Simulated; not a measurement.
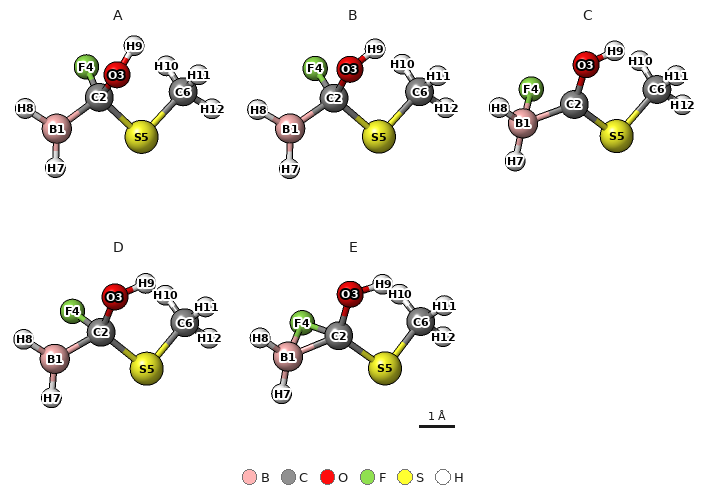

5 geometries from one relaxation of C₂H₆BFOS, in shuffled order. A ball-and-stick model, seen from a free direction.

The run prepares the start of a later molecular dynamics calculation, from a guessed geometry.

Theory: RKS PBE-D4/STO-3G. (no spin polarisation; force threshold 0.02 eV/Å; at most 40 steps)

Question: Order the frames from highest to lowest energy.

Answer: A, B, D, E, C. They are steps 0, 4, 6, 8, 15, at +200.9 kJ/mol, +153.8 kJ/mol, +105.5 kJ/mol, +14.4 kJ/mol relative to the last. After 14 accepted moves (15 points after the start) the energy has fallen by 200.9 kJ/mol. The largest force component goes from 2.8 to 0.019 eV/Å. The line search rejected the trial step at point 10 of the run, counted from 0. The largest move after the best rigid fit is that of F4, 0.98 Å. Largest moves by element: F 0.98 Å, H 0.50 Å, O 0.34 Å, C 0.34 Å, B 0.23 Å, S 0.16 Å. Near-neighbour distances that change, for instance: B1–F4 2.464 → 1.550 Å, C2–F4 1.366 → 1.686 Å, C2–S5 1.837 → 1.795 Å, B1–H7 1.144 → 1.180 Å. New bonds form: B1–F4 (2.46 → 1.55 Å). Bond angles that change, for instance: B1–C2–S5 106.5° → 120.4°, B1–C2–O3 107.7° → 118.1°, O3–C2–S5 112.1° → 121.4°. The run took 50 s on 1 thread of Intel(R) Xeon(R) Platinum 8375C CPU @ 2.90GHz (Ice Lake) (shared host), peak memory 0.19 GiB.

Limits of the set-up: STO-3G is a minimal basis, so the numbers are rough.
